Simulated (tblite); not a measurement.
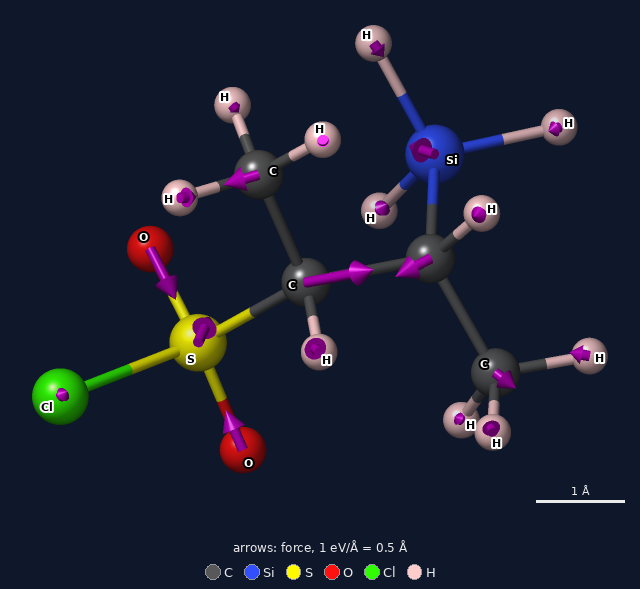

Starting geometry of C4H11ClO2SSi with the computed forces as purple arrows. The picture is a ball-and-stick view, seen at a tilt.

Computed with GFN2-xTB geometry optimisation, gas phase (tblite). 

Q: What follows when this structure is relaxed?

A: It isn't relaxed: the largest force vector, on a C atom, is 1.99 eV/Å. The final displacements have little in common with the starting forces (cosine between the two patterns 0.20). The largest move after the best rigid fit is that of an O atom, 0.43 Å. Largest moves by element: O 0.43 Å, H 0.41 Å, Cl 0.31 Å, S 0.29 Å, Si 0.28 Å, C 0.14 Å. Near-neighbour distances that change, for instance: S–Si 3.588 → 3.067 Å, C–C 1.578 → 1.515 Å, H–Si 1.486 → 1.460 Å, C–Si 1.900 → 1.924 Å. Among the angles between lasting bonds that change: C–C–S 115.0° → 106.4°, C–Si–H 108.8° → 101.9°, C–C–S 111.3° → 106.2°. The energy falls by 0.420 eV in 90 geometry steps.
